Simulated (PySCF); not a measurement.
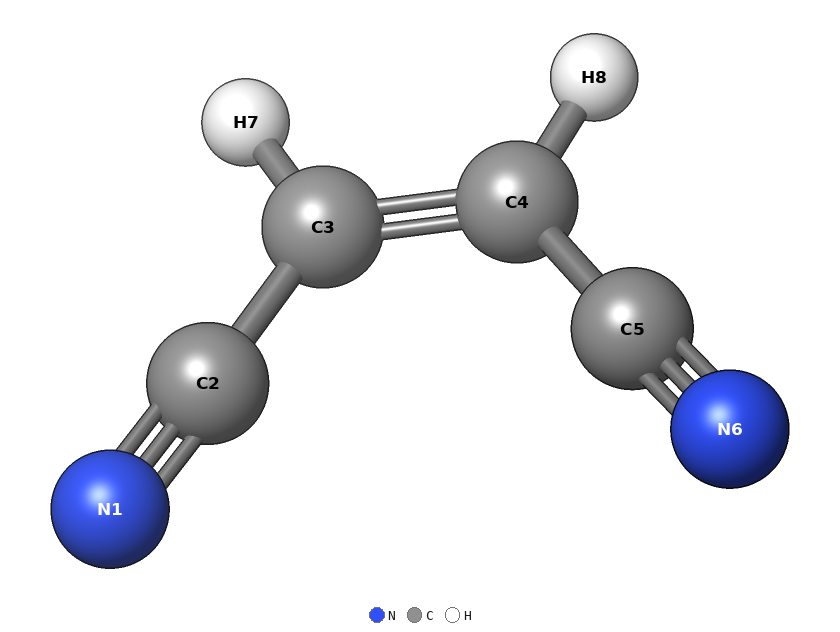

Computed geometry: PBE0-D3(BJ)/def2-SVP optimisation. No frequency run is at hand to confirm it as a minimum. Level of theory: B3LYP/pcJ-1 indirect spin-spin coupling, non-relativistic, gas phase (PySCF 2.14.0). Isotopes: 13C, 1H, 15N.

Give the spin–spin coupling constants of these pairs, with the number of bonds between them: N1/C2, C2/C3, C5/N6, N1/C3, C2/C4, C2/H7, C4/N6, C4/H7, C2/H8, C2/C5, C3/N6, N6/H8.

```json
{"pair": "N1, C2", "bonds apart": "1", "J (Hz)": "−19.8"}
{"pair": "C2, C3", "bonds apart": "1", "J (Hz)": "95.8"}
{"pair": "C5, N6", "bonds apart": "1", "J (Hz)": "−19.8"}
{"pair": "N1, C3", "bonds apart": "2", "J (Hz)": "4.7"}
{"pair": "C2, C4", "bonds apart": "2", "J (Hz)": "−3.8"}
{"pair": "C2, H7", "bonds apart": "2", "J (Hz)": "1.4"}
{"pair": "C4, N6", "bonds apart": "2", "J (Hz)": "4.7"}
{"pair": "C4, H7", "bonds apart": "2", "J (Hz)": "−1.9"}
{"pair": "C2, H8", "bonds apart": "3", "J (Hz)": "16.1"}
{"pair": "C2, C5", "bonds apart": "3", "J (Hz)": "6.8"}
{"pair": "C3, N6", "bonds apart": "3", "J (Hz)": "−2.3"}
{"pair": "N6, H8", "bonds apart": "3", "J (Hz)": "−1.9"}
```

Cost: the B3LYP/pcJ-1 indirect spin-spin coupling run behind this (8 atoms in its input) took 14 s of wall time on one thread of Intel Xeon at 2.3 GHz, with a peak memory of 0.77 GiB. The host was shared with other jobs.
